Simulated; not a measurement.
**Run report: AlH4SCl, molecular dynamics (part 1 of 3)**

System: AlH4SCl.
Method: RKS B3LYP-D4/def2-SVP.

It belongs to a series of runs on one base structure; here: dynamics from the highest image of the converged band. Figures and captions count atoms from 1; the log counts them from 0 in places.

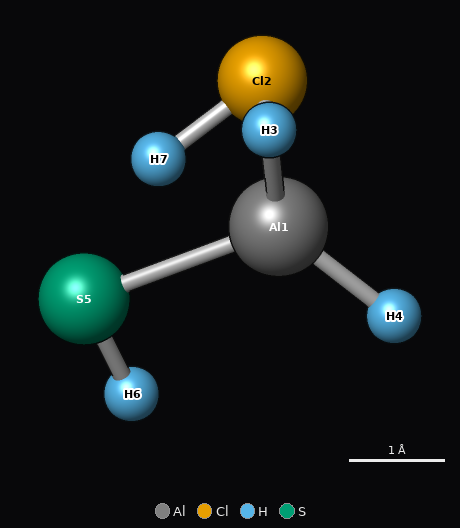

Fig. 1: The input geometry (ball-and-stick view, seen at a tilt; atoms are numbered from 1 in the order of the input). Sticks mark near contacts. Bond lengths as drawn: Al–Cl 2.57 Å, Al–H 1.57 to 1.58 Å, Al–S 2.30 Å, Cl–H 1.38 Å and H–S 1.35 Å.

## Input file
```yaml
crystal:
  periodic: [false, false, false]
  atoms:
    - { symbol: Al, position_ang: [0.114216, -0.437701, -0.163593] }
    - { symbol: Cl, position_ang: [-0.076437, -0.014866, 2.361714] }
    - { symbol: H, position_ang: [1.510784, 0.20041, -0.513023] }
    - { symbol: H, position_ang: [-1.295314, 0.001154, -0.717636] }
    - { symbol: S, position_ang: [0.266413, -2.641282, 0.464194] }
    - { symbol: H, position_ang: [-1.063901, -2.88249, 0.381376] }
    - { symbol: H, position_ang: [0.065037, -1.349124, 2.038167] }
basis:
  gaussian: { orbitals: def2-SVP }
hamiltonian:
  xc: b3lyp
  dispersion: d4
md:
  timestep: 0.5
  n_steps: 200
  ensemble: nve
  temperature: 300.0
  initial_velocities: maxwell_boltzmann
  seed: 2268
```

Run on 1 thread of Arm Neoverse V1, 24 GiB of memory available, shared host.

Run as:
```bash
dft run input.yaml --threads 1 --pin off --max-ram 2048MiB --backend cpu --events-out ev --progress --plain --runs-dir out
```

## Output
```
Engine: dft, aarch64-unknown-linux-gnu
Functional definition: B3LYP
  parameter a0 = 0.2
  parameter ax = 0.72
  parameter ac = 0.81
  exchange = (1 - a0 - ax)*slater_x + ax*b88_x + a0*exact_x
  correlation = (1 - ac)*vwn_rpa_c + ac*lyp_c
738 factors; integrals over basis functions are off by at most 3.8e-4 eV
mean field evaluation 1: about -30012.5708 eV, gradient 1.5e1 eV
mean field evaluation 2: about -30012.9084 eV, gradient 1.2e1 eV
mean field evaluation 4: about -30013.3461 eV, gradient 4.3e-1 eV
mean field evaluation 8: about -30013.3464 eV, gradient 2.3e-2 eV
mean field -30013.34644963 eV, -1102.9701382470 hartree, gradient 4.1e-5 eV, S^2 0.000000; 0 other end points of the search recorded, 0 dependent functions left out
the calculation of the forces begins
reference -30013.34668675 eV, -1102.9701469608 hartree; 25, 25 occupied and 49, 49 virtual orbitals, 738 factors
md step     0: t =     0.00 fs  T =   300.0 K  F+E_penalty+E_count = -30013.60458036 eV  E_kin = 0.193890 eV  conserved = -30013.41069036 eV  (22 SCF iters)
these checks for a lower state are left out or cut short: starts, cluster_reference, orbital_swaps, neighbouring_geometries, increment
738 factors; integrals over basis functions are off by at most 3.8e-4 eV
mean field evaluation 16: about -30013.3445 eV, gradient 1.1e-3 eV
mean field -30013.34403470 eV, -1102.9700494998 hartree, gradient 9.1e-6 eV, S^2 0.000000; 0 other end points of the search recorded, 0 dependent functions left out
the calculation of the forces begins
reference -30013.34427178 eV, -1102.9700582126 hartree; 25, 25 occupied and 49, 49 virtual orbitals, 738 factors
md step     1: t =     0.50 fs  T =   296.6 K  F+E_penalty+E_count = -30013.60234798 eV  E_kin = 0.191667 eV  conserved = -30013.41068125 eV  (25 SCF iters, 3 dispersion substeps)
[... from here on the SCF iterations and repeated set-up lines of each step are left out, up to the last step ...]
md step     2: t =     1.00 fs  T =   286.8 K  F+E_penalty+E_count = -30013.59596948 eV  E_kin = 0.185329 eV  conserved = -30013.41063998 eV  (25 SCF iters, 3 dispersion substeps)
md step     3: t =     1.50 fs  T =   271.6 K  F+E_penalty+E_count = -30013.58612937 eV  E_kin = 0.175560 eV  conserved = -30013.41056928 eV  (25 SCF iters, 3 dispersion substeps)
md step     4: t =     2.00 fs  T =   253.0 K  F+E_penalty+E_count = -30013.57396641 eV  E_kin = 0.163488 eV  conserved = -30013.41047873 eV  (25 SCF iters, 3 dispersion substeps)
md step     5: t =     2.50 fs  T =   232.9 K  F+E_penalty+E_count = -30013.56092375 eV  E_kin = 0.150542 eV  conserved = -30013.41038187 eV  (25 SCF iters, 3 dispersion substeps)
md step     6: t =     3.00 fs  T =   213.9 K  F+E_penalty+E_count = -30013.54852472 eV  E_kin = 0.138227 eV  conserved = -30013.41029727 eV  (25 SCF iters, 3 dispersion substeps)
md step     7: t =     3.50 fs  T =   197.8 K  F+E_penalty+E_count = -30013.53810028 eV  E_kin = 0.127860 eV  conserved = -30013.41024054 eV  (24 SCF iters, 3 dispersion substeps)
md step     8: t =     4.00 fs  T =   186.2 K  F+E_penalty+E_count = -30013.53054228 eV  E_kin = 0.120320 eV  conserved = -30013.41022247 eV  (21 SCF iters, 3 dispersion substeps)
md step     9: t =     4.50 fs  T =   179.3 K  F+E_penalty+E_count = -30013.52613749 eV  E_kin = 0.115892 eV  conserved = -30013.41024536 eV  (21 SCF iters, 3 dispersion substeps)
md step    10: t =     5.00 fs  T =   176.7 K  F+E_penalty+E_count = -30013.52453144 eV  E_kin = 0.114229 eV  conserved = -30013.41030245 eV  (20 SCF iters, 3 dispersion substeps)
md step    11: t =     5.50 fs  T =   177.1 K  F+E_penalty+E_count = -30013.52483159 eV  E_kin = 0.114451 eV  conserved = -30013.41038057 eV  (24 SCF iters, 3 dispersion substeps)
md step    12: t =     6.00 fs  T =   178.5 K  F+E_penalty+E_count = -30013.52581595 eV  E_kin = 0.115354 eV  conserved = -30013.41046151 eV  (25 SCF iters, 3 dispersion substeps)
md step    13: t =     6.50 fs  T =   179.0 K  F+E_penalty+E_count = -30013.52619841 eV  E_kin = 0.115668 eV  conserved = -30013.41053010 eV  (25 SCF iters, 3 dispersion substeps)
md step    14: t =     7.00 fs  T =   176.9 K  F+E_penalty+E_count = -30013.52487290 eV  E_kin = 0.114298 eV  conserved = -30013.41057467 eV  (25 SCF iters, 3 dispersion substeps)
md step    15: t =     7.50 fs  T =   171.0 K  F+E_penalty+E_count = -30013.52109697 eV  E_kin = 0.110507 eV  conserved = -30013.41058980 eV  (24 SCF iters, 3 dispersion substeps)
md step    16: t =     8.00 fs  T =   160.9 K  F+E_penalty+E_count = -30013.51458419 eV  E_kin = 0.104008 eV  conserved = -30013.41057608 eV  (25 SCF iters, 3 dispersion substeps)
md step    17: t =     8.50 fs  T =   146.9 K  F+E_penalty+E_count = -30013.50550643 eV  E_kin = 0.094969 eV  conserved = -30013.41053768 eV  (25 SCF iters, 3 dispersion substeps)
md step    18: t =     9.00 fs  T =   129.9 K  F+E_penalty+E_count = -30013.49442820 eV  E_kin = 0.083946 eV  conserved = -30013.41048206 eV  (23 SCF iters, 3 dispersion substeps)
md step    19: t =     9.50 fs  T =   111.1 K  F+E_penalty+E_count = -30013.48219458 eV  E_kin = 0.071777 eV  conserved = -30013.41041746 eV  (22 SCF iters, 3 dispersion substeps)
md step    20: t =    10.00 fs  T =    92.0 K  F+E_penalty+E_count = -30013.46980287 eV  E_kin = 0.059451 eV  conserved = -30013.41035183 eV  (22 SCF iters, 3 dispersion substeps)
md step    21: t =    10.50 fs  T =    74.2 K  F+E_penalty+E_count = -30013.45827714 eV  E_kin = 0.047985 eV  conserved = -30013.41029189 eV  (21 SCF iters, 3 dispersion substeps)
md step    22: t =    11.00 fs  T =    59.3 K  F+E_penalty+E_count = -30013.44856012 eV  E_kin = 0.038317 eV  conserved = -30013.41024278 eV  (21 SCF iters, 3 dispersion substeps)
md step    23: t =    11.50 fs  T =    48.3 K  F+E_penalty+E_count = -30013.44142856 eV  E_kin = 0.031221 eV  conserved = -30013.41020783 eV  (21 SCF iters, 3 dispersion substeps)
md step    24: t =    12.00 fs  T =    42.2 K  F+E_penalty+E_count = -30013.43743514 eV  E_kin = 0.027246 eV  conserved = -30013.41018963 eV  (21 SCF iters, 3 dispersion substeps)
md step    25: t =    12.50 fs  T =    41.3 K  F+E_penalty+E_count = -30013.43687137 eV  E_kin = 0.026683 eV  conserved = -30013.41018879 eV  (21 SCF iters, 3 dispersion substeps)
md step    26: t =    13.00 fs  T =    45.7 K  F+E_penalty+E_count = -30013.43975304 eV  E_kin = 0.029548 eV  conserved = -30013.41020498 eV  (21 SCF iters, 3 dispersion substeps)
md step    27: t =    13.50 fs  T =    55.1 K  F+E_penalty+E_count = -30013.44582232 eV  E_kin = 0.035585 eV  conserved = -30013.41023739 eV  (21 SCF iters, 3 dispersion substeps)
md step    28: t =    14.00 fs  T =    68.5 K  F+E_penalty+E_count = -30013.45456457 eV  E_kin = 0.044281 eV  conserved = -30013.41028401 eV  (21 SCF iters, 3 dispersion substeps)
md step    29: t =    14.50 fs  T =    84.9 K  F+E_penalty+E_count = -30013.46524192 eV  E_kin = 0.054900 eV  conserved = -30013.41034177 eV  (21 SCF iters, 3 dispersion substeps)
md step    30: t =    15.00 fs  T =   103.0 K  F+E_penalty+E_count = -30013.47694444 eV  E_kin = 0.066538 eV  conserved = -30013.41040638 eV  (22 SCF iters, 3 dispersion substeps)
md step    31: t =    15.50 fs  T =   121.0 K  F+E_penalty+E_count = -30013.48866123 eV  E_kin = 0.078189 eV  conserved = -30013.41047215 eV  (22 SCF iters, 3 dispersion substeps)
md step    32: t =    16.00 fs  T =   137.5 K  F+E_penalty+E_count = -30013.49937271 eV  E_kin = 0.088841 eV  conserved = -30013.41053216 eV  (21 SCF iters, 3 dispersion substeps)
md step    33: t =    16.50 fs  T =   151.0 K  F+E_penalty+E_count = -30013.50816160 eV  E_kin = 0.097583 eV  conserved = -30013.41057864 eV  (21 SCF iters, 3 dispersion substeps)
md step    34: t =    17.00 fs  T =   160.5 K  F+E_penalty+E_count = -30013.51433415 eV  E_kin = 0.103730 eV  conserved = -30013.41060401 eV  (21 SCF iters, 3 dispersion substeps)
md step    35: t =    17.50 fs  T =   165.5 K  F+E_penalty+E_count = -30013.51753646 eV  E_kin = 0.106934 eV  conserved = -30013.41060261 eV  (25 SCF iters, 3 dispersion substeps)
md step    36: t =    18.00 fs  T =   166.0 K  F+E_penalty+E_count = -30013.51784060 eV  E_kin = 0.107269 eV  conserved = -30013.41057172 eV  (25 SCF iters, 3 dispersion substeps)
md step    37: t =    18.50 fs  T =   162.9 K  F+E_penalty+E_count = -30013.51577690 eV  E_kin = 0.105262 eV  conserved = -30013.41051447 eV  (21 SCF iters, 3 dispersion substeps)
md step    38: t =    19.00 fs  T =   157.6 K  F+E_penalty+E_count = -30013.51228324 eV  E_kin = 0.101844 eV  conserved = -30013.41043907 eV  (21 SCF iters, 3 dispersion substeps)
md step    39: t =    19.50 fs  T =   152.0 K  F+E_penalty+E_count = -30013.50856653 eV  E_kin = 0.098208 eV  conserved = -30013.41035894 eV  (21 SCF iters, 3 dispersion substeps)
md step    40: t =    20.00 fs  T =   147.9 K  F+E_penalty+E_count = -30013.50588765 eV  E_kin = 0.095596 eV  conserved = -30013.41029163 eV  (23 SCF iters, 3 dispersion substeps)
md step    41: t =    20.50 fs  T =   147.1 K  F+E_penalty+E_count = -30013.50530430 eV  E_kin = 0.095053 eV  conserved = -30013.41025156 eV  (21 SCF iters, 3 dispersion substeps)
md step    42: t =    21.00 fs  T =   150.4 K  F+E_penalty+E_count = -30013.50744245 eV  E_kin = 0.097194 eV  conserved = -30013.41024824 eV  (20 SCF iters, 3 dispersion substeps)
md step    43: t =    21.50 fs  T =   157.9 K  F+E_penalty+E_count = -30013.51235026 eV  E_kin = 0.102067 eV  conserved = -30013.41028318 eV  (21 SCF iters, 3 dispersion substeps)
md step    44: t =    22.00 fs  T =   168.9 K  F+E_penalty+E_count = -30013.51947800 eV  E_kin = 0.109129 eV  conserved = -30013.41034863 eV  (21 SCF iters, 3 dispersion substeps)
md step    45: t =    22.50 fs  T =   181.6 K  F+E_penalty+E_count = -30013.52779250 eV  E_kin = 0.117361 eV  conserved = -30013.41043162 eV  (20 SCF iters, 3 dispersion substeps)
md step    46: t =    23.00 fs  T =   194.1 K  F+E_penalty+E_count = -30013.53598542 eV  E_kin = 0.125471 eV  conserved = -30013.41051477 eV  (21 SCF iters, 3 dispersion substeps)
md step    47: t =    23.50 fs  T =   204.5 K  F+E_penalty+E_count = -30013.54272856 eV  E_kin = 0.132145 eV  conserved = -30013.41058373 eV  (25 SCF iters, 3 dispersion substeps)
md step    48: t =    24.00 fs  T =   210.9 K  F+E_penalty+E_count = -30013.54690370 eV  E_kin = 0.136276 eV  conserved = -30013.41062801 eV  (25 SCF iters, 3 dispersion substeps)
md step    49: t =    24.50 fs  T =   212.2 K  F+E_penalty+E_count = -30013.54777027 eV  E_kin = 0.137127 eV  conserved = -30013.41064301 eV  (25 SCF iters, 3 dispersion substeps)
md step    50: t =    25.00 fs  T =   208.0 K  F+E_penalty+E_count = -30013.54504628 eV  E_kin = 0.134417 eV  conserved = -30013.41062926 eV  (25 SCF iters, 3 dispersion substeps)
md step    51: t =    25.50 fs  T =   198.5 K  F+E_penalty+E_count = -30013.53890737 eV  E_kin = 0.128316 eV  conserved = -30013.41059096 eV  (25 SCF iters, 3 dispersion substeps)
md step    52: t =    26.00 fs  T =   184.7 K  F+E_penalty+E_count = -30013.52992241 eV  E_kin = 0.119388 eV  conserved = -30013.41053488 eV  (21 SCF iters, 3 dispersion substeps)
md step    53: t =    26.50 fs  T =   167.8 K  F+E_penalty+E_count = -30013.51894882 eV  E_kin = 0.108480 eV  conserved = -30013.41046903 eV  (21 SCF iters, 3 dispersion substeps)
md step    54: t =    27.00 fs  T =   149.5 K  F+E_penalty+E_count = -30013.50701027 eV  E_kin = 0.096609 eV  conserved = -30013.41040095 eV  (21 SCF iters, 3 dispersion substeps)
md step    55: t =    27.50 fs  T =   131.3 K  F+E_penalty+E_count = -30013.49517624 eV  E_kin = 0.084839 eV  conserved = -30013.41033725 eV  (20 SCF iters, 3 dispersion substeps)
md step    56: t =    28.00 fs  T =   114.8 K  F+E_penalty+E_count = -30013.48445387 eV  E_kin = 0.074170 eV  conserved = -30013.41028343 eV  (21 SCF iters, 3 dispersion substeps)
md step    57: t =    28.50 fs  T =   101.3 K  F+E_penalty+E_count = -30013.47569886 eV  E_kin = 0.065455 eV  conserved = -30013.41024355 eV  (20 SCF iters, 3 dispersion substeps)
md step    58: t =    29.00 fs  T =    91.8 K  F+E_penalty+E_count = -30013.46954822 eV  E_kin = 0.059328 eV  conserved = -30013.41022017 eV  (20 SCF iters, 3 dispersion substeps)
md step    59: t =    29.50 fs  T =    86.9 K  F+E_penalty+E_count = -30013.46637585 eV  E_kin = 0.056161 eV  conserved = -30013.41021464 eV  (20 SCF iters, 3 dispersion substeps)
md step    60: t =    30.00 fs  T =    86.7 K  F+E_penalty+E_count = -30013.46626963 eV  E_kin = 0.056043 eV  conserved = -30013.41022704 eV  (21 SCF iters, 3 dispersion substeps)
md step    61: t =    30.50 fs  T =    90.9 K  F+E_penalty+E_count = -30013.46902994 eV  E_kin = 0.058774 eV  conserved = -30013.41025632 eV  (20 SCF iters, 3 dispersion substeps)
md step    62: t =    31.00 fs  T =    98.9 K  F+E_penalty+E_count = -30013.47418865 eV  E_kin = 0.063888 eV  conserved = -30013.41030022 eV  (23 SCF iters, 3 dispersion substeps)
md step    63: t =    31.50 fs  T =   109.4 K  F+E_penalty+E_count = -30013.48104864 eV  E_kin = 0.070694 eV  conserved = -30013.41035501 eV  (22 SCF iters, 3 dispersion substeps)
md step    64: t =    32.00 fs  T =   121.2 K  F+E_penalty+E_count = -30013.48874455 eV  E_kin = 0.078329 eV  conserved = -30013.41041579 eV  (22 SCF iters, 3 dispersion substeps)
md step    65: t =    32.50 fs  T =   132.8 K  F+E_penalty+E_count = -30013.49632363 eV  E_kin = 0.085847 eV  conserved = -30013.41047644 eV  (21 SCF iters, 3 dispersion substeps)
md step    66: t =    33.00 fs  T =   142.8 K  F+E_penalty+E_count = -30013.50284529 eV  E_kin = 0.092315 eV  conserved = -30013.41052986 eV  (21 SCF iters, 3 dispersion substeps)
md step    67: t =    33.50 fs  T =   150.0 K  F+E_penalty+E_count = -30013.50749460 eV  E_kin = 0.096926 eV  conserved = -30013.41056847 eV  (25 SCF iters, 3 dispersion substeps)
md step    68: t =    34.00 fs  T =   153.4 K  F+E_penalty+E_count = -30013.50970032 eV  E_kin = 0.099115 eV  conserved = -30013.41058523 eV  (25 SCF iters, 3 dispersion substeps)
md step    69: t =    34.50 fs  T =   152.7 K  F+E_penalty+E_count = -30013.50924245 eV  E_kin = 0.098667 eV  conserved = -30013.41057525 eV  (25 SCF iters, 3 dispersion substeps)
md step    70: t =    35.00 fs  T =   148.2 K  F+E_penalty+E_count = -30013.50632722 eV  E_kin = 0.095790 eV  conserved = -30013.41053709 eV  (25 SCF iters, 3 dispersion substeps)
md step    71: t =    35.50 fs  T =   141.0 K  F+E_penalty+E_count = -30013.50160529 eV  E_kin = 0.091132 eV  conserved = -30013.41047360 eV  (25 SCF iters, 3 dispersion substeps)
md step    72: t =    36.00 fs  T =   132.6 K  F+E_penalty+E_count = -30013.49611492 eV  E_kin = 0.085721 eV  conserved = -30013.41039419 eV  (25 SCF iters, 3 dispersion substeps)
md step    73: t =    36.50 fs  T =   125.1 K  F+E_penalty+E_count = -30013.49113525 eV  E_kin = 0.080824 eV  conserved = -30013.41031163 eV  (20 SCF iters, 3 dispersion substeps)
md step    74: t =    37.00 fs  T =   120.3 K  F+E_penalty+E_count = -30013.48797321 eV  E_kin = 0.077730 eV  conserved = -30013.41024338 eV  (20 SCF iters, 3 dispersion substeps)
md step    75: t =    37.50 fs  T =   119.9 K  F+E_penalty+E_count = -30013.48770779 eV  E_kin = 0.077504 eV  conserved = -30013.41020374 eV  (21 SCF iters, 3 dispersion substeps)
md step    76: t =    38.00 fs  T =   125.0 K  F+E_penalty+E_count = -30013.49096388 eV  E_kin = 0.080762 eV  conserved = -30013.41020233 eV  (20 SCF iters, 3 dispersion substeps)
md step    77: t =    38.50 fs  T =   135.4 K  F+E_penalty+E_count = -30013.49776564 eV  E_kin = 0.087525 eV  conserved = -30013.41024032 eV  (20 SCF iters, 3 dispersion substeps)
md step    78: t =    39.00 fs  T =   150.4 K  F+E_penalty+E_count = -30013.50751621 eV  E_kin = 0.097206 eV  conserved = -30013.41031062 eV  (21 SCF iters, 3 dispersion substeps)
md step    79: t =    39.50 fs  T =   168.2 K  F+E_penalty+E_count = -30013.51910809 eV  E_kin = 0.108708 eV  conserved = -30013.41040013 eV  (25 SCF iters, 3 dispersion substeps)
md step    80: t =    40.00 fs  T =   186.7 K  F+E_penalty+E_count = -30013.53113158 eV  E_kin = 0.120640 eV  conserved = -30013.41049133 eV  (24 SCF iters, 3 dispersion substeps)
md step    81: t =    40.50 fs  T =   203.6 K  F+E_penalty+E_count = -30013.54213231 eV  E_kin = 0.131563 eV  conserved = -30013.41056937 eV  (25 SCF iters, 3 dispersion substeps)
md step    82: t =    41.00 fs  T =   217.0 K  F+E_penalty+E_count = -30013.55084734 eV  E_kin = 0.140224 eV  conserved = -30013.41062378 eV  (24 SCF iters, 3 dispersion substeps)
md step    83: t =    41.50 fs  T =   225.5 K  F+E_penalty+E_count = -30013.55637867 eV  E_kin = 0.145730 eV  conserved = -30013.41064887 eV  (24 SCF iters, 3 dispersion substeps)
md step    84: t =    42.00 fs  T =   228.4 K  F+E_penalty+E_count = -30013.55828415 eV  E_kin = 0.147639 eV  conserved = -30013.41064491 eV  (25 SCF iters, 3 dispersion substeps)
md step    85: t =    42.50 fs  T =   225.9 K  F+E_penalty+E_count = -30013.55658286 eV  E_kin = 0.145967 eV  conserved = -30013.41061567 eV  (25 SCF iters, 3 dispersion substeps)
```

Run time: the B3LYP-D4/def2-SVP dynamics run behind this (7 atoms in its input) needed 8.5 min on one thread of Arm Neoverse V1. The machine was shared, and the program was a development build.
